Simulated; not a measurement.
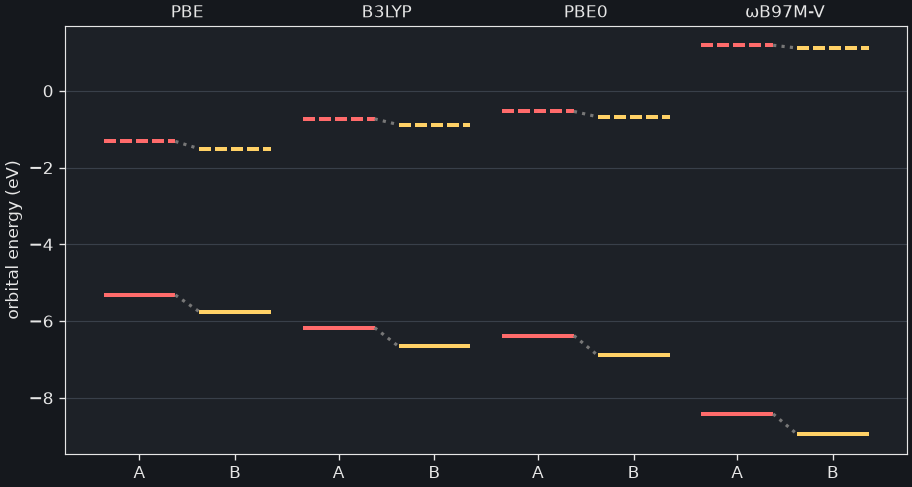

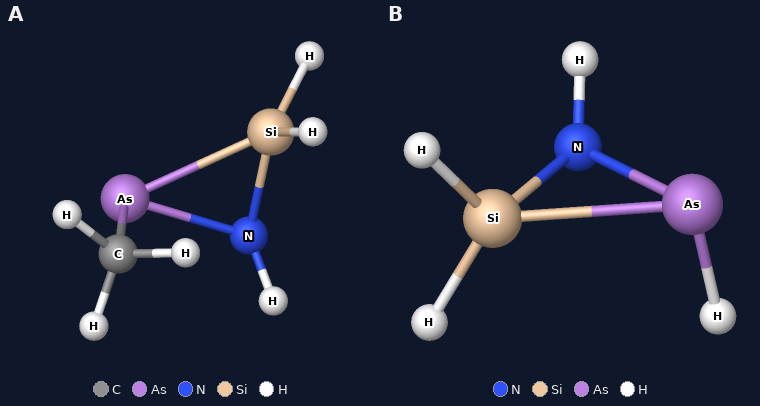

One change: A, CH₆AsNSi (SMILES C[As]1N[SiH2]1), becomes B, SiAsNH₄ (SMILES N1[SiH2][AsH]1). CH₃ on As is replaced by H. HOMO (solid) and LUMO (dashed) computed in def2-TZVPP at PBE0-D4/def2-TZVP geometries, both minima by their frequencies, gas phase. Empty levels above zero depend strongly on the basis.

### What does the change do to HOMO and LUMO?

PBE: the HOMO falls by 0.43 eV, the LUMO falls by 0.19 eV, and the separation goes from 4.00 to 4.24 eV. B3LYP: the HOMO falls by 0.49 eV, the LUMO falls by 0.15 eV, and the separation goes from 5.44 to 5.78 eV. PBE0: the HOMO falls by 0.52 eV, the LUMO falls by 0.14 eV, and the separation goes from 5.84 to 6.22 eV. ωB97M-V: the HOMO falls by 0.53 eV, the LUMO falls by 0.07 eV, and the separation goes from 9.61 to 10.06 eV.

### Do the functionals agree on the effect?

They agree on the direction for both levels; the HOMO shift lies between −0.53 and −0.43 eV and the LUMO shift between −0.19 and −0.07 eV, while the separations themselves differ by up to 5.8 eV between functionals.
